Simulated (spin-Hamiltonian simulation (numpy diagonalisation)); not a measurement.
# Zero-field µSR signal of a muon near ¹⁹F

Without an applied field, a muon's spin precesses in the fields of nearby nuclear moments. The curve is computed for a muon at rest with two ¹⁹F nuclei on opposite sides, both 1.22 Å away, averaged over a powder.

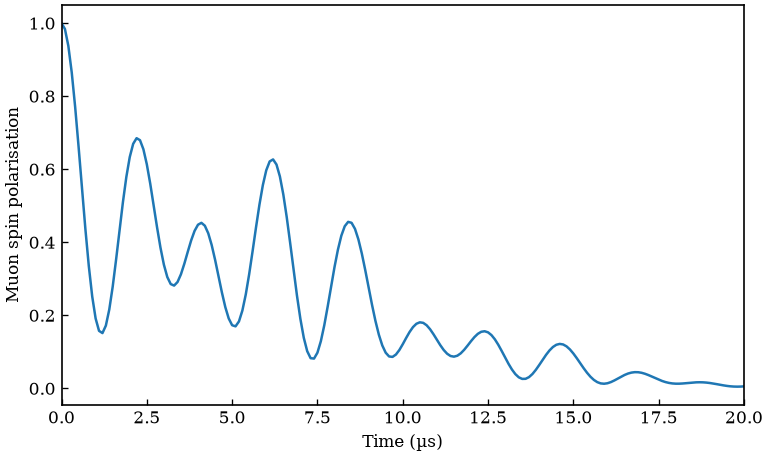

The polarisation first falls to 0.15 at 1.2 µs. The beat pattern contains several frequencies, the strongest near 0.48 and 0.34 MHz. They scale with the dipolar frequency (μ₀/4π) h γ_μ γ_n / r³, 0.200 MHz for the ¹⁹F nuclei, and so with 1/r³: the signal measures the distance to them. For this arrangement of nuclei a share of 0.49 doesn't oscillate. The whole curve is multiplied by a slow Gaussian damping (0.14 µs⁻¹) that stands for all other nuclei, so it tends to zero at long times.
